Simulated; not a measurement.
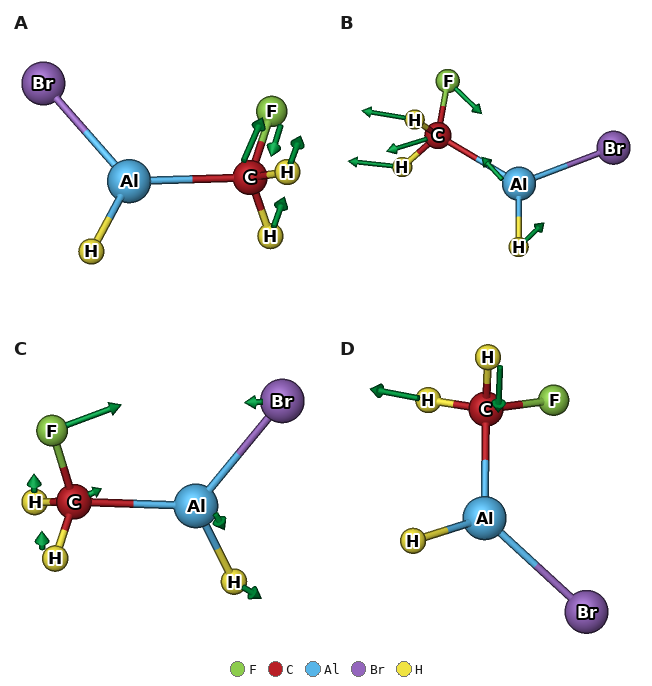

4 normal modes of one molecule or complex, as arrows. Harmonic vibrations computed with RKS PBE0-D4/def2-TZVP at a stationary point of the same level.

**Match the panels to the wavenumbers 79 cm⁻¹, 305 cm⁻¹, 1062 cm⁻¹, 3050 cm⁻¹.**

A: 1062 cm⁻¹, C–F stretching
B: 305 cm⁻¹, angle bending
C: 79 cm⁻¹, angle bending
D: 3050 cm⁻¹, out-of-phase stretching of 2 C–H bonds

Timing: the PBE0-D4/def2-TZVP vibrational analysis behind this (7 atoms in its input) took 70 s on 2 threads of Intel Xeon Platinum 8581C. The host was shared, and the program was a development build.
